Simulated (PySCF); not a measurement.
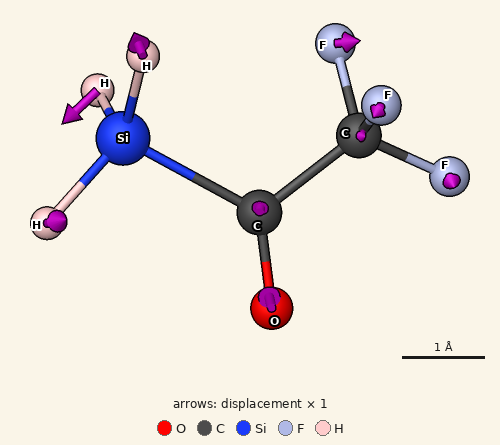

A relaxation of C₂H₃F₃OSi. The starting structure is drawn; purple arrows show the displacements, at their true length. The two geometries are superimposed by the best rigid fit.

The picture is a ball-and-stick view, seen face on.

The start comes from GFN2-xTB.

Method: PBE0-D3(BJ)/def2-SVP geometry optimisation, gas phase (PySCF). 

**What happened in the run?**

The largest move after the best rigid fit is that of an H atom, 0.62 Å. Largest moves by element: H 0.62 Å, O 0.60 Å, F 0.35 Å, C 0.24 Å, Si 0.02 Å. Some distances before and after: H–Si 1.457 → 1.489 Å, C–Si 1.926 → 1.944 Å, C–F 1.330 → 1.318 Å, C–F 1.346 → 1.336 Å. Bond angles that change, for instance: C–Si–H 106.1° → 111.9°, Si–C–C 113.4° → 119.1°, O–C–Si 126.5° → 121.2°. Among other motions, groups turn about C–Si by about 40°. The energy falls by 2.30 kcal/mol in 16 geometry steps. The largest force component goes from 1.1 to 0.0033 eV/Å. The forces were under the threshold at step 7 (counted from 0), but the run went on from there. The run took of the order of 80 core-seconds on a shared host.
